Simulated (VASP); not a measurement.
# Bands of 1T-CaI₂ bilayer along high-symmetry lines, by element

1T-CaI₂ bilayer, a = 4.444 Å in the plane. A PBE calculation by VASP (a plane-wave cutoff of 350 eV and 9 × 9 × 1 k-points). The size of the dots shows how much of each state lies on each element, as shares of the weight projected on atoms.

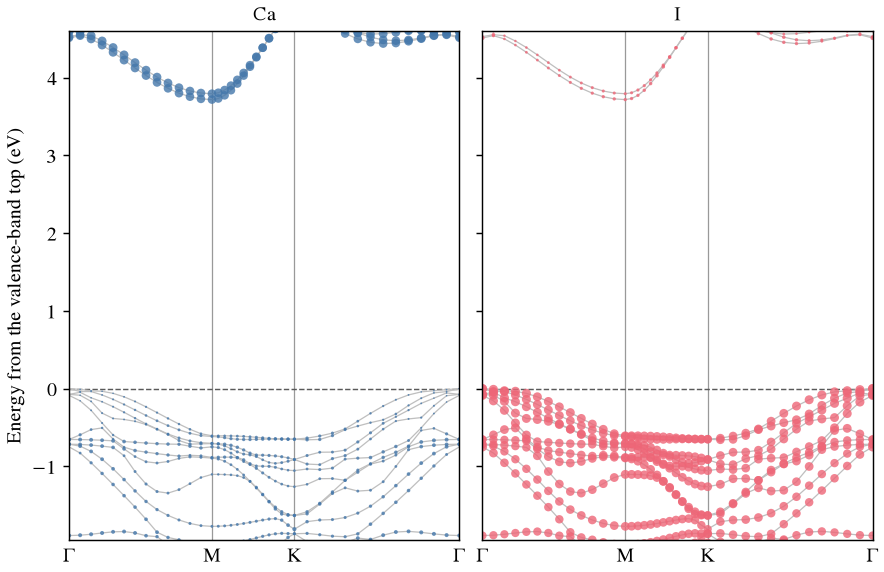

At the valence-band top, at Γ, 97 % of the weight lies on I and 3 % on Ca. At the conduction-band bottom, at M, 87 % of the weight lies on Ca and 13 % on I. On the lines shown, the highest filled state is at Γ, the lowest empty one at M. That makes an indirect gap of 3.72 eV. Vertical transitions start at 4.24 eV, between M and Γ (about 31 % of the way from M). Gaps from PBE tend to fall short of measured ones, often by a third or more. Spin–orbit coupling is left out.

Measured cost: 88 s on 4 MPI ranks of AMD EPYC 7R43 (Zen 3), shared host (VASP, SCF and bands, PBE+D3(BJ), CaI2, 6 atoms, k-mesh 9×9×1, cutoff 350 eV).
